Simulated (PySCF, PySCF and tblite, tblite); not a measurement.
# C5H7F3: a scan of pseudorotation

How do energy and shieldings of C5H7F3 (`F[C@H]1CCC(F)(F)C1`) change along pseudorotation?

Programs: PySCF 2.14.0 with density-fitted response routines of our own, and tblite 0.8.0. All values are computed, except where a source is named. Atoms count from 0 throughout.

## Step 1: The molecule as given

15 atoms, charge 0, multiplicity 1; geometry from: force field or distance geometry start.

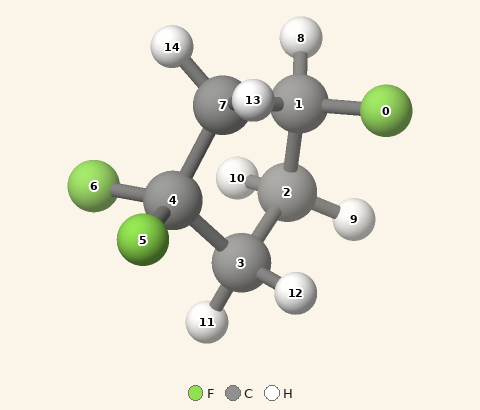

The starting geometry (fluorine green, carbon grey, hydrogen white), atoms numbered.

## Step 2: GFN2-xTB relaxation, start minimum

What the job is given:

```
{"job": {"xc": "GFN2-xTB", "basis": "xTB", "kind": "relax"}, "charge": 0, "multiplicity": 1}
F      1.771600    -0.348400     1.264900
C      1.257500    -0.147400     0.002400
C      0.238600    -1.243200    -0.247700
C     -1.046800    -0.634300     0.312500
C     -0.937700     0.792500    -0.132500
F     -1.757400     1.612900     0.543600
F     -1.288600     0.876100    -1.451700
C      0.526800     1.184500     0.012700
H      2.106000    -0.185000    -0.687300
H      0.481000    -2.188000     0.235900
H      0.114100    -1.407500    -1.330300
H     -1.941900    -1.142000    -0.068100
H     -1.065100    -0.701300     1.425000
H      0.703500     1.731400     0.933500
H      0.834100     1.807800    -0.834800
```

The run is started by

```sh
$ OMP_NUM_THREADS=1 python ens_run.py task.json out
```

This one command runs the whole study; its stages follow in the order run.

What it wrote:

```text
step      E/eV     max force
  0    -775.45147    1.393
  1    -775.49677    0.395
  2    -775.50831    0.300
  3    -775.51951    0.292
  4    -775.52588    0.219
  5    -775.53030    0.144
  6    -775.53249    0.104
  7    -775.53397    0.087
  8    -775.53492    0.075
  9    -775.53555    0.057
 10    -775.53606    0.050
 11    -775.53666    0.067
 12    -775.53734    0.063
 13    -775.53787    0.056
 14    -775.53816    0.046
 15    -775.53836    0.046
 16    -775.53863    0.053
 17    -775.53902    0.062
 18    -775.53946    0.057
 19    -775.53985    0.054
 20    -775.54019    0.058
 21    -775.54057    0.062
 22    -775.54103    0.059
 23    -775.54159    0.058
 24    -775.54219    0.064
 25    -775.54276    0.064
 26    -775.54320    0.048
 27    -775.54352    0.037
 28    -775.54375    0.035
 29    -775.54395    0.038
 30    -775.54411    0.030
 31    -775.54422    0.024
 32    -775.54432    0.026
 33    -775.54441    0.031
 34    -775.54453    0.034
 35    -775.54463    0.028
 36    -775.54472    0.024
 37    -775.54480    0.021
 38    -775.54486    0.018
 39    -775.54493    0.017
 40    -775.54497    0.019
 41    -775.54501    0.021
 42    -775.54507    0.022
 43    -775.54515    0.027
 44    -775.54529    0.033
 45    -775.54548    0.034
 46    -775.54568    0.037
 47    -775.54589    0.044
 48    -775.54611    0.044
 49    -775.54637    0.038
 50    -775.54675    0.054
 51    -775.54725    0.058
 52    -775.54766    0.052
 53    -775.54788    0.034
 54    -775.54799    0.027
 55    -775.54805    0.024
 56    -775.54811    0.018
 57    -775.54815    0.011
 58    -775.54817    0.010
 59    -775.54819    0.007
 60    -775.54820    0.006
 61    -775.54820    0.003
 62    -775.54820    0.003
```

Gain 0.097 eV; displacement 0.16 Å root mean square.

## Step 3: Relaxed scan, pseudorotation

What the job is given:

```
{"job": {"xc": "GFN2-xTB", "basis": "xTB", "coordinate": [["phase", [1, 2, 3, 4, 7], 1]], "kind": "drive"}, "charge": 0, "multiplicity": 1}
F      1.703430    -0.304603     1.377983
C      1.281842    -0.164498     0.069974
C      0.256653    -1.253096    -0.249894
C     -1.060750    -0.673642     0.260123
C     -0.956239     0.808680    -0.089892
F     -1.672432     1.591060     0.759867
F     -1.500195     1.055004    -1.319808
C      0.535938     1.163968    -0.085383
H      2.189271    -0.226014    -0.538139
H      0.516423    -2.192103     0.234354
H      0.215854    -1.403997    -1.328360
H     -1.939830    -1.125274    -0.194761
H     -1.128837    -0.761119     1.344814
H      0.756684     1.826052     0.751566
H      0.797774     1.667571    -1.014356
```

What it wrote:

```text
point  coordinate     E/eV
  0    143.900     -775.54721
  1    161.900     -775.53535
  2    179.900     -775.51661
  3    197.900     -775.50022
  4    216.000     -775.49283
  5    234.100     -775.49534
  6    252.100     -775.50627
  7    270.100     -775.51667
  8    288.000     -775.52233
  9    305.900     -775.52073
 10    323.900     -775.51124
 11    341.900     -775.49745
 12    359.900     -775.48308
 13    377.900     -775.47183
 14    396.000     -775.46741
 15    414.100     -775.47201
 16    432.100     -775.48544
 17    450.200     -775.50640
 18    468.200     -775.52916
 19    486.100     -775.54491
```

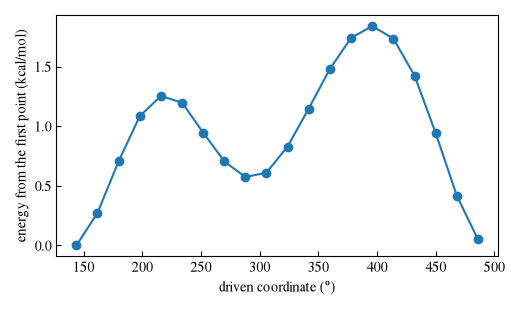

Energy along the scan.

## Step 4: Shieldings, coordinate held at 359.9: PBE0/pcSseg-1

What the job is given:

```
{"job": {"kind": "nmr", "xc": "PBE0", "basis": "pcSseg-1", "every": 2, "pop": false}, "charge": 0, "multiplicity": 1}
F      2.108284    -0.172077     1.039425
C      1.281340    -0.203036    -0.062136
C      0.202894    -1.285029     0.127364
C     -1.136635    -0.616109    -0.180076
C     -0.904521     0.854177     0.154012
F     -1.145873     1.105606     1.469238
F     -1.764211     1.671174    -0.516947
C      0.551516     1.137465    -0.211401
H      1.942649    -0.405779    -0.911141
H      0.234914    -1.601426     1.170874
H      0.379989    -2.154426    -0.501851
H     -1.380784    -0.681709    -1.240993
H     -1.959906    -1.028498     0.400197
H      0.982045     1.888032     0.450872
H      0.588679     1.502441    -1.236580
```

What it wrote:

```text
coarse grid: 13032 points
cycle   1  E = -493.5392814984  dE =  1.094e+00  |g| = 8.222e-01  |ddm| = 3.328e+00
cycle   2  E = -493.4446402740  dE =  9.464e-02  |g| = 1.173e+00  |ddm| = 1.169e+00
cycle   3  E = -493.6520882265  dE = -2.074e-01  |g| = 8.658e-02  |ddm| = 6.999e-01
cycle   4  E = -493.6534111380  dE = -1.323e-03  |g| = 3.892e-02  |ddm| = 8.640e-02
cycle   5  E = -493.6537498565  dE = -3.387e-04  |g| = 4.296e-03  |ddm| = 3.178e-02
cycle   6  E = -493.6537530624  dE = -3.206e-06  |g| = 1.927e-03  |ddm| = 4.432e-03
final grid: 128456 points
cycle   7  E = -493.7229101517  dE = -5.682e-05  |g| = 8.927e-03  |ddm| = 2.987e-02
cycle   8  E = -493.7228942076  dE =  1.594e-05  |g| = 1.324e-02  |ddm| = 1.514e-02
cycle   9  E = -493.7229266992  dE = -3.249e-05  |g| = 8.318e-04  |ddm| = 8.533e-03
cycle  10  E = -493.7229268164  dE = -1.172e-07  |g| = 3.011e-04  |ddm| = 8.140e-04
cycle  11  E = -493.7229268326  dE = -1.615e-08  |g| = 3.978e-05  |ddm| = 2.158e-04
cycle  12  E = -493.7229268329  dE = -3.017e-10  |g| = 1.319e-05  |ddm| = 4.261e-05
converged SCF energy = -493.7229268329

GIAO shielding tensors (ppm)
atom      isotropic    diamagn.    paramagn.     s11        s22        s33       span
  0 F      355.836     472.179    -116.343    305.369    369.478    392.661     87.292
  1 C       92.496     242.757    -150.261     55.876     82.836    138.776     82.900
  2 C      152.002     248.359     -96.356    124.198    152.404    179.404     55.206
  3 C      147.628     250.111    -102.483    121.965    144.198    176.721     54.756
  4 C       50.046     242.082    -192.036     39.655     53.115     57.369     17.714
  5 F      285.938     474.298    -188.360    221.287    289.631    346.896    125.609
  6 F      287.655     471.963    -184.309    170.179    323.315    369.470    199.291
  7 C      138.518     250.250    -111.732    118.761    136.243    160.552     41.791
  8 H       26.299      29.156      -2.856     23.249     25.994     29.656      6.408
  9 H       29.371      29.706      -0.335     25.719     28.014     34.379      8.660
 10 H       29.281      29.337      -0.056     25.113     27.426     35.304     10.191
 11 H       29.762      30.391      -0.629     25.547     28.623     35.115      9.569
 12 H       29.301      29.287       0.013     25.730     27.401     34.770      9.040
 13 H       29.012      28.957       0.055     25.824     27.814     33.398      7.574
 14 H       29.261      30.022      -0.761     25.242     28.611     33.929      8.687
```

Wall time 17 s (1 thread of INTEL XEON PLATINUM 8581C at 2.10GHz, shared host); peak memory 0.76 GiB.

This run: HOMO -9.08 eV, LUMO 0.92 eV; dipole 2.70 D.

## Step 5: Shieldings, coordinate held at 72.1: PBE0/pcSseg-1

What the job is given:

```
{"job": {"kind": "nmr", "xc": "PBE0", "basis": "pcSseg-1", "every": 2, "pop": false}, "charge": 0, "multiplicity": 1}
F      1.664342    -0.175606     1.417732
C      1.277358    -0.202192     0.093632
C      0.226331    -1.297653    -0.115539
C     -1.144485    -0.621573     0.033754
C     -0.882967     0.887892     0.087950
F     -1.185325     1.400143     1.310006
F     -1.699130     1.565877    -0.772439
C      0.587770     1.110376    -0.263196
H      2.197639    -0.370991    -0.474865
H      0.370805    -2.090129     0.616204
H      0.342794    -1.722941    -1.111643
H     -1.802986    -0.839485    -0.805225
H     -1.646029    -0.921727     0.953324
H      1.000835     1.948265     0.297280
H      0.666813     1.309684    -1.330922
```

What it wrote:

```text
coarse grid: 13032 points
cycle   1  E = -493.5388885437  dE =  1.090e+00  |g| = 8.269e-01  |ddm| = 3.320e+00
cycle   2  E = -493.4426415817  dE =  9.625e-02  |g| = 1.181e+00  |ddm| = 1.179e+00
cycle   3  E = -493.6533582641  dE = -2.107e-01  |g| = 8.434e-02  |ddm| = 7.047e-01
cycle   4  E = -493.6545978480  dE = -1.240e-03  |g| = 3.909e-02  |ddm| = 8.540e-02
cycle   5  E = -493.6549400210  dE = -3.422e-04  |g| = 4.236e-03  |ddm| = 3.213e-02
cycle   6  E = -493.6549432463  dE = -3.225e-06  |g| = 1.709e-03  |ddm| = 4.377e-03
final grid: 128456 points
cycle   7  E = -493.7230321357  dE = -5.310e-05  |g| = 8.670e-03  |ddm| = 3.043e-02
cycle   8  E = -493.7230180433  dE =  1.409e-05  |g| = 1.258e-02  |ddm| = 1.500e-02
cycle   9  E = -493.7230484060  dE = -3.036e-05  |g| = 9.088e-04  |ddm| = 8.331e-03
cycle  10  E = -493.7230485421  dE = -1.361e-07  |g| = 2.970e-04  |ddm| = 8.556e-04
cycle  11  E = -493.7230485571  dE = -1.500e-08  |g| = 4.602e-05  |ddm| = 2.225e-04
cycle  12  E = -493.7230485575  dE = -4.071e-10  |g| = 1.385e-05  |ddm| = 4.846e-05
converged SCF energy = -493.7230485575

GIAO shielding tensors (ppm)
atom      isotropic    diamagn.    paramagn.     s11        s22        s33       span
  0 F      362.903     473.957    -111.055    290.179    386.868    411.661    121.482
  1 C       89.410     242.133    -152.723     60.254     80.648    127.329     67.076
  2 C      152.146     248.039     -95.893    128.771    150.340    177.326     48.555
  3 C      147.773     249.085    -101.312    121.724    139.527    182.067     60.343
  4 C       46.829     241.695    -194.866     37.456     49.530     53.502     16.046
  5 F      268.948     473.410    -204.462    194.778    280.223    331.843    137.065
  6 F      276.427     472.463    -196.036    166.254    318.579    344.448    178.194
  7 C      137.366     250.226    -112.860    120.854    134.961    156.283     35.428
  8 H       26.425      29.192      -2.766     22.745     26.281     30.250      7.505
  9 H       29.304      29.108       0.196     25.346     27.244     35.323      9.977
 10 H       29.572      29.843      -0.271     24.961     27.979     35.777     10.816
 11 H       29.345      29.549      -0.204     24.955     28.515     34.564      9.610
 12 H       28.940      29.288      -0.348     25.041     28.032     33.747      8.707
 13 H       28.969      29.018      -0.049     25.911     27.494     33.501      7.591
 14 H       29.495      30.159      -0.664     25.718     28.528     34.239      8.520
```

It took 17 s on 1 thread of INTEL XEON PLATINUM 8581C at 2.10GHz, shared host; peak memory 0.79 GiB.

Key values: HOMO -9.12 eV, LUMO 0.96 eV; dipole 2.91 D.

## Step 6: Shieldings, coordinate held at 143.9: PBE0/pcSseg-1

What the job is given:

```
{"job": {"kind": "nmr", "xc": "PBE0", "basis": "pcSseg-1", "every": 2, "pop": false}, "charge": 0, "multiplicity": 1}
F      1.760582    -0.317640     1.336853
C      1.285266    -0.162965     0.048392
C      0.251793    -1.253665    -0.242113
C     -1.060857    -0.665673     0.270230
C     -0.954852     0.807826    -0.109962
F     -1.703359     1.606224     0.696276
F     -1.456058     1.022007    -1.363296
C      0.534289     1.168520    -0.061348
H      2.168041    -0.216949    -0.595541
H      0.516519    -2.183409     0.257163
H      0.198669    -1.424158    -1.317314
H     -1.944785    -1.126845    -0.165489
H     -1.117545    -0.730038     1.356981
H      0.733604     1.788714     0.812196
H      0.811901     1.720440    -0.957889
```

What it wrote:

```text
coarse grid: 13032 points
cycle   1  E = -493.5438642819  dE =  1.095e+00  |g| = 8.235e-01  |ddm| = 3.322e+00
cycle   2  E = -493.4486117155  dE =  9.525e-02  |g| = 1.174e+00  |ddm| = 1.154e+00
cycle   3  E = -493.6569734443  dE = -2.084e-01  |g| = 8.460e-02  |ddm| = 6.972e-01
cycle   4  E = -493.6582292477  dE = -1.256e-03  |g| = 3.890e-02  |ddm| = 8.603e-02
cycle   5  E = -493.6585666184  dE = -3.374e-04  |g| = 4.401e-03  |ddm| = 3.154e-02
cycle   6  E = -493.6585699717  dE = -3.353e-06  |g| = 1.840e-03  |ddm| = 4.527e-03
final grid: 128456 points
cycle   7  E = -493.7257705877  dE = -5.063e-05  |g| = 9.104e-03  |ddm| = 3.119e-02
cycle   8  E = -493.7257543663  dE =  1.622e-05  |g| = 1.338e-02  |ddm| = 1.558e-02
cycle   9  E = -493.7257882130  dE = -3.385e-05  |g| = 9.135e-04  |ddm| = 8.777e-03
cycle  10  E = -493.7257883550  dE = -1.421e-07  |g| = 2.895e-04  |ddm| = 8.477e-04
cycle  11  E = -493.7257883694  dE = -1.433e-08  |g| = 4.603e-05  |ddm| = 2.201e-04
cycle  12  E = -493.7257883697  dE = -3.764e-10  |g| = 1.648e-05  |ddm| = 4.779e-05
converged SCF energy = -493.7257883697

GIAO shielding tensors (ppm)
atom      isotropic    diamagn.    paramagn.     s11        s22        s33       span
  0 F      366.929     473.955    -107.025    293.239    375.308    432.241    139.002
  1 C       90.691     243.293    -152.603     59.383     80.443    132.246     72.863
  2 C      151.346     248.477     -97.131    131.587    149.955    172.496     40.909
  3 C      148.724     249.402    -100.679    128.044    142.436    175.691     47.647
  4 C       47.972     242.574    -194.603     38.315     50.393     55.206     16.891
  5 F      286.033     471.925    -185.892    171.491    320.128    366.479    194.988
  6 F      280.145     474.330    -194.185    211.002    284.211    345.221    134.220
  7 C      137.355     250.117    -112.762    117.039    134.522    160.505     43.467
  8 H       26.406      29.247      -2.841     22.794     26.221     30.203      7.409
  9 H       29.500      29.310       0.190     25.684     26.990     35.826     10.142
 10 H       29.805      30.280      -0.475     25.683     28.021     35.713     10.030
 11 H       29.524      29.265       0.259     25.849     27.606     35.118      9.269
 12 H       29.253      30.102      -0.849     25.681     28.049     34.028      8.346
 13 H       29.020      29.203      -0.183     25.429     28.224     33.406      7.978
 14 H       29.036      29.339      -0.302     25.201     28.401     33.506      8.305
```

It took 17 s on 1 thread of INTEL XEON PLATINUM 8581C at 2.10GHz, shared host; peak memory 0.79 GiB.

In short: HOMO -9.17 eV, LUMO 1.22 eV; dipole 1.92 D.

## Step 7: Shieldings, coordinate held at 216: PBE0/pcSseg-1

What the job is given:

```
{"job": {"kind": "nmr", "xc": "PBE0", "basis": "pcSseg-1", "every": 2, "pop": false}, "charge": 0, "multiplicity": 1}
F      2.343150    -0.312306     0.649076
C      1.267486    -0.138913    -0.192440
C      0.252981    -1.284840    -0.013292
C     -1.125404    -0.636119     0.167760
C     -0.924943     0.839640    -0.170355
F     -1.791214     1.643060     0.502061
F     -1.187191     1.077226    -1.489882
C      0.528959     1.155491     0.150047
H      1.684143    -0.112544    -1.204735
H      0.533620    -1.867737     0.863033
H      0.268577    -1.945021    -0.878192
H     -1.884126    -1.073000    -0.479348
H     -1.469969    -0.698450     1.199736
H      0.617393     1.355929     1.218637
H      0.886750     2.018882    -0.407688
```

What it wrote:

```text
coarse grid: 13032 points
cycle   1  E = -493.5398200083  dE =  1.093e+00  |g| = 8.224e-01  |ddm| = 3.335e+00
cycle   2  E = -493.4424476059  dE =  9.737e-02  |g| = 1.178e+00  |ddm| = 1.182e+00
cycle   3  E = -493.6524854455  dE = -2.100e-01  |g| = 8.635e-02  |ddm| = 7.146e-01
cycle   4  E = -493.6538090657  dE = -1.324e-03  |g| = 3.899e-02  |ddm| = 8.709e-02
cycle   5  E = -493.6541476668  dE = -3.386e-04  |g| = 4.933e-03  |ddm| = 3.214e-02
cycle   6  E = -493.6541519085  dE = -4.242e-06  |g| = 2.118e-03  |ddm| = 5.154e-03
final grid: 128456 points
cycle   7  E = -493.7228493011  dE = -5.466e-05  |g| = 9.246e-03  |ddm| = 3.039e-02
cycle   8  E = -493.7228320729  dE =  1.723e-05  |g| = 1.373e-02  |ddm| = 1.592e-02
cycle   9  E = -493.7228669223  dE = -3.485e-05  |g| = 8.682e-04  |ddm| = 9.112e-03
cycle  10  E = -493.7228670512  dE = -1.289e-07  |g| = 3.022e-04  |ddm| = 8.569e-04
cycle  11  E = -493.7228670677  dE = -1.651e-08  |g| = 4.548e-05  |ddm| = 2.230e-04
cycle  12  E = -493.7228670681  dE = -3.689e-10  |g| = 1.689e-05  |ddm| = 4.453e-05
converged SCF energy = -493.7228670681

GIAO shielding tensors (ppm)
atom      isotropic    diamagn.    paramagn.     s11        s22        s33       span
  0 F      370.162     471.145    -100.983    351.398    377.893    381.195     29.797
  1 C       91.997     243.561    -151.564     50.617     82.214    143.160     92.543
  2 C      154.587     248.315     -93.729    122.821    159.089    181.849     59.028
  3 C      149.701     249.600     -99.899    125.300    144.260    179.541     54.241
  4 C       50.259     243.078    -192.819     40.546     53.866     56.366     15.820
  5 F      286.169     471.869    -185.700    168.315    320.704    369.487    201.172
  6 F      281.623     474.892    -193.270    216.992    283.515    344.361    127.370
  7 C      139.954     250.294    -110.340    114.862    140.700    164.300     49.438
  8 H       26.246      29.472      -3.226     23.537     26.455     28.745      5.207
  9 H       29.503      29.525      -0.022     25.583     27.981     34.945      9.362
 10 H       29.218      29.599      -0.381     24.843     27.671     35.141     10.298
 11 H       29.465      29.326       0.139     25.508     27.971     34.916      9.408
 12 H       29.235      30.035      -0.800     25.127     28.334     34.242      9.114
 13 H       29.325      30.050      -0.725     26.174     28.549     33.252      7.078
 14 H       29.026      29.244      -0.218     25.940     27.715     33.424      7.484
```

Run time: 18 s. Hardware: 1 thread of INTEL XEON PLATINUM 8581C at 2.10GHz, shared host; peak memory 0.8 GiB.

This run: HOMO -9.17 eV, LUMO 1.18 eV; dipole 1.36 D.

(Part 1 of 4 ends here.)

Hardware used for the timed runs behind this: one thread of Intel Xeon Platinum 8581C. The machines were shared with other jobs.
